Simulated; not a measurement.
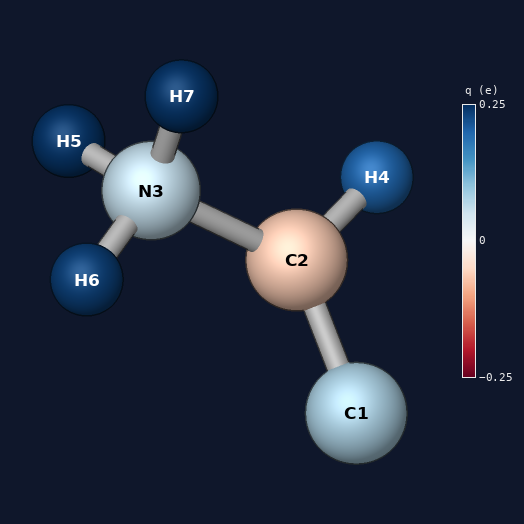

Atoms are coloured by their Mulliken charges. The species has charge +1 and is a spin singlet. Computed geometry: PBE-D4/def2-SVP optimisation. No frequency run is at hand to confirm it as a minimum. Level of theory: RKS PBE-D4/def2-SVP.

List the Mulliken charges.

```tsv
atom	value (e)
C1	0.08
C2	−0.06
N3	0.06
H4	0.20
H5	0.24
H6	0.23
H7	0.24
```

Mulliken values depend strongly on the basis set and can even reverse the polarity of a bond.

Cost: the run behind this (7 atoms in its input) took 8 s of wall time on 2 threads of Arm Neoverse V2. The host was shared with other jobs. The program was a development build.
